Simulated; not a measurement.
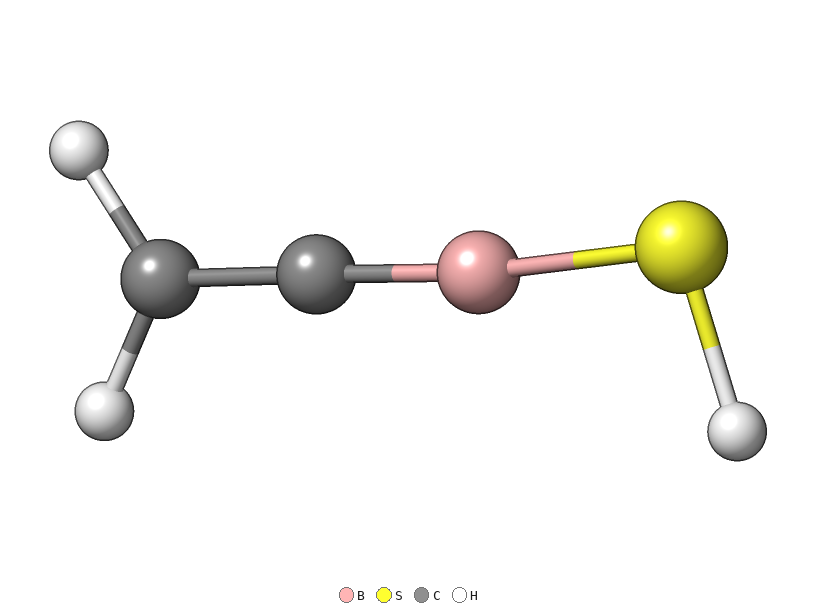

Every bond is drawn as one stick, whatever its order.

Which formula does it have?

Answer. C2H3BS, 7 atoms: 2 carbon, 3 hydrogen, 1 boron and 1 sulfur.

Count the bonded pairs by element.

Answer. 2 C–H, 1 B–S, 1 S–H, 1 C–C, 1 C–B. Sticks follow a distance rule.

The parts below concern this one geometry. Atoms keep their numbers from picture to picture. The computed structure is the end point of a PBE0-D4/def2-TZVP optimisation. No frequency run is at hand to confirm it as a minimum.

### Geometry

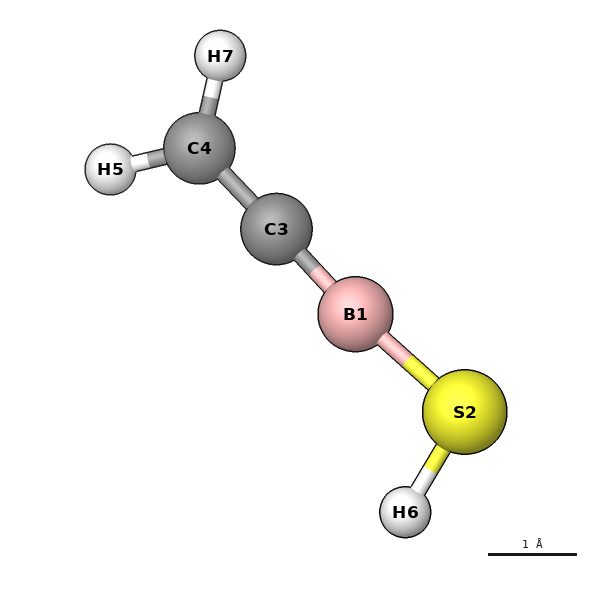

The atoms are numbered. No frequency run is at hand to confirm it as a minimum.

What is the geometry at C4?

Answer. C4 has 3 neighbours (C3 at 1.31, H5 at 1.09, H7 at 1.09 Å); the arrangement is trigonal planar.

How are the neighbours of atom 2 arranged?

Answer. S2 has 2 neighbours (B1 at 1.73, H6 at 1.35 Å); the arrangement is bent.

Describe the coordination of atom 1.

Answer. B1 has 2 neighbours (S2 at 1.73, C3 at 1.36 Å); the arrangement is linear.

How are the neighbours of atom 3 arranged?

Answer. C3 has 2 neighbours (B1 at 1.36, C4 at 1.31 Å); the arrangement is linear.

### Dipole moment

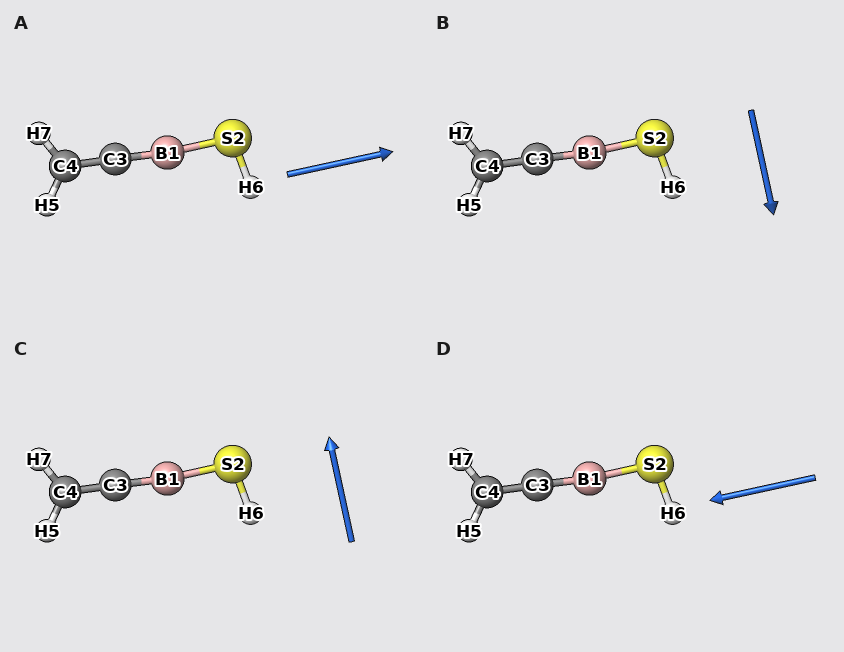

The same molecule four times, each with an arrow. No frequency run is at hand to confirm it as a minimum. Level of theory: RKS PBE0-D4/def2-TZVP.

Which arrow points along the dipole moment, from the negative to the positive end?

Answer. B. The dipole moment is 0.86 D; it points from the side of H7 to the side of H6 (the outermost atoms at the two ends).

### Electronic properties

No frequency run is at hand to confirm it as a minimum. Level of theory: RKS PBE0-D4/def2-TZVPP.

Computed properties:

- HOMO energy (Kohn–Sham orbital): −6.24 eV
- LUMO energy (Kohn–Sham orbital): −2.10 eV
- HOMO–LUMO gap: 4.14 eV
- dispersion correction: −10.7 kJ/mol

### Charges

The questions are on Mulliken charges. No frequency run is at hand to confirm it as a minimum. Level of theory: RKS PBE0-D4/def2-TZVP.

List the Mulliken charges.

```json
{"atom": "B1", "value (e)": "−0.24"}
{"atom": "S2", "value (e)": "−0.11"}
{"atom": "C3", "value (e)": "0.08"}
{"atom": "C4", "value (e)": "−0.19"}
{"atom": "H5", "value (e)": "0.15"}
{"atom": "H6", "value (e)": "0.17"}
{"atom": "H7", "value (e)": "0.15"}
```

Mulliken values depend strongly on the basis set and can even reverse the polarity of a bond.

Wall times with 7 atoms in the input: PBE0-D4/def2-TZVPP, 1.9 s; PBE0-D4/def2-TZVP, 31 s. They ran on 2 threads of Arm Neoverse V2. Launch command: `dft run in.yaml --threads 2 --pin off --events-out ev --progress --plain --max-ram 4352MiB`. Each time covers all that its run computed. The hosts were shared with other jobs. The program was a development build.
